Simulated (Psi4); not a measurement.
**SCAN/def2-TZVP (Coulomb fitting set, sweep point 1) run of C3H7N (azetidine)**

What is the vertical ionisation energy of C3H7N (azetidine) at SCAN/def2-TZVP (Coulomb fitting set, sweep point 1)? The job is set up through a Python script.

The calculation is run with Psi4 1.11.

6 further runs of the same task are left out: 5 that didn't finish, 1 set aside as unsound or not needed.

### Step 1. The system as given

The species is C3H7N (11 atoms), meant as a singlet with charge 0. As SMILES, `C1CNC1`. Geometry: relaxed at PBE0-D4/def2-TZVP.

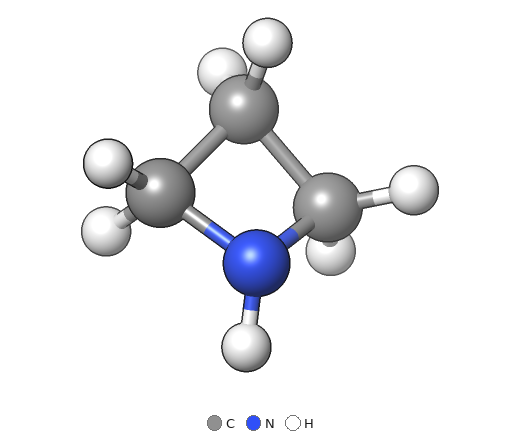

Viewed from a chosen angle; carbon grey, nitrogen blue, hydrogen white.

### Step 2. The energy at SCAN/def2-TZVP (Coulomb fitting set, sweep point 1)

Input file job.py:

```python
import psi4

psi4.set_memory(1600000000)
psi4.set_num_threads(1)
psi4.core.set_output_file('psi4.out', False)

molecule = psi4.geometry("""
0 1
C     -0.695400     0.475810    -0.497970
C     -0.594330    -0.329730     0.806540
N      0.647910    -0.931170     0.296130
C      0.802540     0.175340    -0.661540
H     -1.300640    -0.032390    -1.248690
H     -0.999030     1.519150    -0.427920
H     -0.450250     0.325550     1.676690
H     -1.391130    -1.043390     1.031510
H      1.395250    -1.041810     0.969150
H      1.423960     1.003210    -0.293070
H      1.161100    -0.120580    -1.650830
units angstrom
symmetry c1
""")

psi4.set_options({
    'puream': True,
    'scf_type': 'df',
    'dft_radial_points': 99,
    'dft_spherical_points': 590,
    'df_basis_scf': 'def2-universal-jfit',
})

e, wfn = psi4.energy("scan/def2-TZVP", return_wfn=True)
print(f'total energy {e:.8f} hartree = {e * 27.211386:.5f} eV')
```

The run is started by

```bash
$ python job.py
```

psi4.out:

```text
[...]
  Running in c1 symmetry.
[...]
  Nuclear repulsion =  129.351746507173658
[...]
  Multiplicity = 1
[...]
  Nalpha       = 16
  Nbeta        = 16
[...]
    Number of basis functions: 166
[...]
   @DF-RKS iter   1:  -172.67547081220471    1.51439e-01   6.26017e-03 ADIIS/DIIS
[...]
   @DF-RKS iter   9:  -173.22017533716138   -3.83761e-08   5.15743e-07 DIIS
[...]
    Orbital Energies [Eh]
    ---------------------
    Doubly Occupied:
       1A    -14.133043     2A    -10.053087     3A    -10.053085
       4A    -10.028350     5A     -0.891456     6A     -0.682665
       7A     -0.634294     8A     -0.522336     9A     -0.483251
      10A     -0.447758    11A     -0.372798    12A     -0.354631
      13A     -0.332962    14A     -0.303277    15A     -0.291079
      16A     -0.195890
[...]
  @DF-RKS Final Energy:  -173.22017533716138
   => Energetics <=
    Nuclear Repulsion Energy =            129.3517465071736581
    One-Electron Energy =                -488.7023541320365894
    Two-Electron Energy =                 211.9146259356420785
    DFT Exchange-Correlation Energy =     -25.7841936479404943
    Empirical Dispersion Energy =           0.0000000000000000
    VV10 Nonlocal Energy =                  0.0000000000000000
    Total Energy =                       -173.2201753371613790
[...]
 Multipole Moments:
 ------------------------------------------------------------------------------------
     Multipole            Electronic (a.u.)      Nuclear  (a.u.)        Total (a.u.)
 ------------------------------------------------------------------------------------
 L = 1.  Multiply by 2.5417464519 to convert [e a0] to [Debye]
 Dipole X            :          0.5742479           -0.5048609            0.0693869
 Dipole Y            :         -1.1342089            1.5592607            0.4250518
 Dipole Z            :          0.1561952            0.0560613            0.2122564
 Magnitude           :                                                    0.4801421
[...]
```

The script printed:

```text
total energy -173.22017534 hartree = -4713.56105 eV
```

Wall time 2.3 min (1 thread of AMD EPYC 7R43 (Zen 3), shared host); peak memory 1.4 GiB.

### Step 3. The doublet cation, same level

Input file calc.py:

```python
import psi4

psi4.set_memory('1600 MB')
psi4.set_num_threads(1)
psi4.core.set_output_file('run.log', False)

mol = psi4.geometry("""
1 2
C     -0.695400     0.475810    -0.497970
C     -0.594330    -0.329730     0.806540
N      0.647910    -0.931170     0.296130
C      0.802540     0.175340    -0.661540
H     -1.300640    -0.032390    -1.248690
H     -0.999030     1.519150    -0.427920
H     -0.450250     0.325550     1.676690
H     -1.391130    -1.043390     1.031510
H      1.395250    -1.041810     0.969150
H      1.423960     1.003210    -0.293070
H      1.161100    -0.120580    -1.650830
symmetry c1
""")

options = {'basis': 'def2-TZVP', 'reference': 'uks', 'puream': True, 'scf_type': 'df', 'dft_radial_points': 99, 'dft_spherical_points': 590, 'df_basis_scf': 'def2-universal-jfit', 'maxiter': 100}
psi4.set_options(options)

result, w = psi4.energy('SCAN', molecule=mol, return_wfn=True)
print(f'SCAN energy: {result:.10f} Eh')
```

The run is started by

```bash
$ python calc.py
```

run.log:

```text
[...]
  Running in c1 symmetry.
[...]
  Nuclear repulsion =  129.351746507173658
[...]
  Multiplicity = 2
[...]
  Nalpha       = 16
  Nbeta        = 15
[...]
    Number of basis functions: 166
[...]
   @DF-UKS iter   1:  -172.57601624039165    2.50894e-01   4.90285e-03 DIIS/ADIIS
[...]
   @DF-UKS iter  11:  -172.90308399002092   -2.65998e-08   2.61299e-07 DIIS
[...]
   @S^2 Observed:                7.562396739E-01
[...]
    Orbital Energies [Eh]
    ---------------------
    Alpha Occupied:
       1A    -14.502092     2A    -10.303014     3A    -10.303012
       4A    -10.245424     5A     -1.195070     6A     -0.945878
       7A     -0.889865     8A     -0.764893     9A     -0.752947
      10A     -0.706692    11A     -0.652698    12A     -0.601722
      13A     -0.584174    14A     -0.552924    15A     -0.528872
      16A     -0.513316
    Alpha Virtual:
      17A     -0.174288    18A     -0.142763    19A     -0.123197
      20A     -0.117534    21A     -0.066689    22A     -0.062562
      23A     -0.051098    24A     -0.046652    25A     -0.028937
[...]
  @DF-UKS Final Energy:  -172.90308399002092
   => Energetics <=
    Nuclear Repulsion Energy =            129.3517465071736581
    One-Electron Energy =                -480.4454085390192404
    Two-Electron Energy =                 203.6519937053795388
    DFT Exchange-Correlation Energy =     -25.4614156635548383
    Empirical Dispersion Energy =           0.0000000000000000
    VV10 Nonlocal Energy =                  0.0000000000000000
    Total Energy =                       -172.9030839900209173
[...]
 Multipole Moments:
 ------------------------------------------------------------------------------------
     Multipole            Electronic (a.u.)      Nuclear  (a.u.)        Total (a.u.)
 ------------------------------------------------------------------------------------
 L = 1.  Multiply by 2.5417464519 to convert [e a0] to [Debye]
 Dipole X            :          0.9845488           -0.5048609            0.4796878
 Dipole Y            :         -1.5656302            1.5592607           -0.0063695
 Dipole Z            :          0.3981632            0.0560613            0.4542245
 Magnitude           :                                                    0.6606518
[...]
```

Standard output:

```text
SCAN energy: -172.9030839900 Eh
```

It took 4.7 min on 1 thread of AMD EPYC 7R43 (Zen 3), shared host; peak memory 1.4 GiB.

### Step 4. Summary of results

Level: SCAN/def2-TZVP (Coulomb fitting set, sweep point 1).

| quantity | value |
| --- | --- |
| singlet C3H7N: total energy | -173.22018 Eh |
| singlet C3H7N: dipole moment | 1.22 D |
| singlet C3H7N: HOMO energy | -5.33 eV |
| singlet C3H7N: LUMO energy | 1.12 eV |
| singlet C3H7N: HOMO–LUMO gap | 6.45 eV |
| doublet cation: total energy | -172.90308 Eh |
| doublet cation: HOMO energy (highest over α and β) | -13.97 eV |
| doublet cation: LUMO energy (lowest over α and β) | -11.76 eV |
| doublet cation: ⟨S²⟩ | 0.756 |
| vertical ionisation energy (to the doublet cation) | 8.628 eV |

What this shows: The vertical ionisation energy comes to 8.63 eV (199 kcal/mol). The negative HOMO energy of the first species, 5.33 eV, lies 3.30 eV below that difference.
